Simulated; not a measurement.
# How bonds meet in B₂O₃ glass

A B₂O₃ glass at 2.01 g/cm³. The cell comes from a melt at 3000 K, run with Guillot and Sator's pair potential (2007) with the boron terms of Wang and co-workers (2018) and cooled to 300 K at 20 K/ps. After that the atoms were relaxed with PBEsol in the fixed cell. At this density PBEsol finds a pressure of −2.4 GPa: the cell would rather shrink.

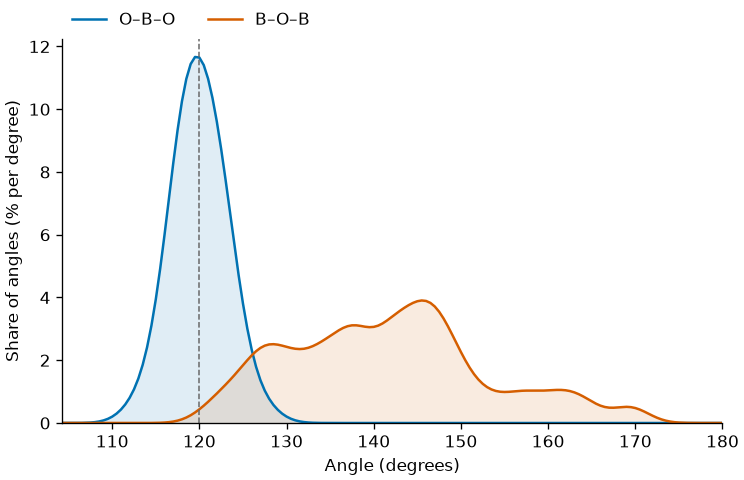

The O–B–O angles average 119.9° with a standard deviation of 2.8°; every B atom has three neighbours, and a flat triangle has 120.0° (dashed). The B–O–B angles average 141.7° with a standard deviation of 11.4°. The order is thus within the units; the joints between them vary far more. Real B₂O₃ glass holds many flat rings of three boron atoms (boroxol rings); in this cell there are none. The curves are smoothed by 2°.

Unless a measurement is named, the values are calculated.

Measured cost: 90 s on 4 threads of AMD EPYC 9R45 (Zen 5), shared host (relaxation of atoms, PBEsol, B2O3, 130 atoms, k-mesh 1×1×1, cutoff 420 eV).
